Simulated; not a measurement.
**[BH4]− (SMILES [H][B-]([H])([H])[H]): methods side by side**

[BH4]−: 5 atoms, total charge -1, spin state singlet. As SMILES, `[H][B-]([H])([H])[H]`. The coordinates come from a GFN2-xTB relaxation.

| atom | x (Å) | y (Å) | z (Å) |
| --- | --- | --- | --- |
| B | 0.0000 | -0.0002 | -0.0001 |
| H | 0.0119 | -0.0206 | 1.2291 |
| H | 1.1546 | 0.0118 | -0.4208 |
| H | -0.5876 | 1.0078 | -0.3876 |
| H | -0.5789 | -0.9989 | -0.4207 |

Each level gives the energy change with the B1–H3 bond stretched from 1.229 to 3.073 Å (eV). The values are calculated.

| level | kind | program | value (eV) | CPU time (all runs) |
| --- | --- | --- | --- | --- |
| BHLYP/6-31G (restricted) | global hybrid | unnamed code | 3.71 | 1.1 s |
| HSE06/6-31G (restricted) | range-separated hybrid | unnamed code | 3.60 | 1.3 s |
| wB97M-V/6-31G (restricted) | range-separated hybrid | unnamed code | 3.75 | 13 s |
| wB97X/6-31G (restricted) | range-separated hybrid | unnamed code | 3.79 | 4.9 s |
| B2PLYP/6-31G (restricted) | double hybrid | unnamed code | 3.51 | 1.5 s |
| MP2/6-31G (restricted) | perturbation theory | unnamed code | 3.73 | 0.16 s |
| BCCD(T)/6-31G (restricted) | coupled cluster or CI | unnamed code | 3.33 | 0.3 s |
| CCSDT(Q)/6-31G (restricted) | coupled cluster or CI | unnamed code | 3.32 | 0.59 s |
| FCI/3-21G | exact in the basis | unnamed code | 3.41 | 22 s |

Sets without diffuse functions describe the anion poorly. The first shape isn't each level's own minimum. The values span 3.32 to 3.79 eV. All rows use very small basis sets, so even the best lies far from the true value. CPU times are rough (shared hosts): they show what a rung costs within a factor of a few.

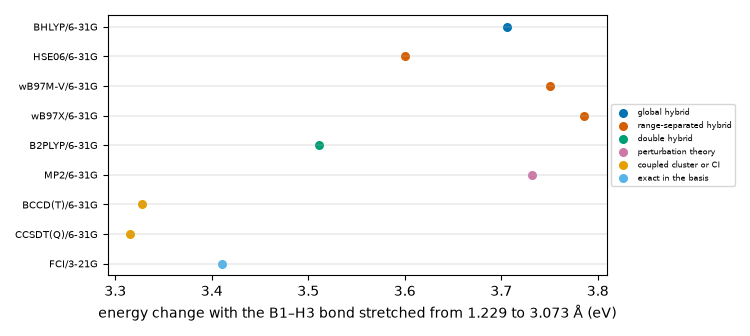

The values of the table, level by level.

Hardware for the timed runs behind this: one thread of Arm Neoverse V2. The machines were shared, and the program was a development build.
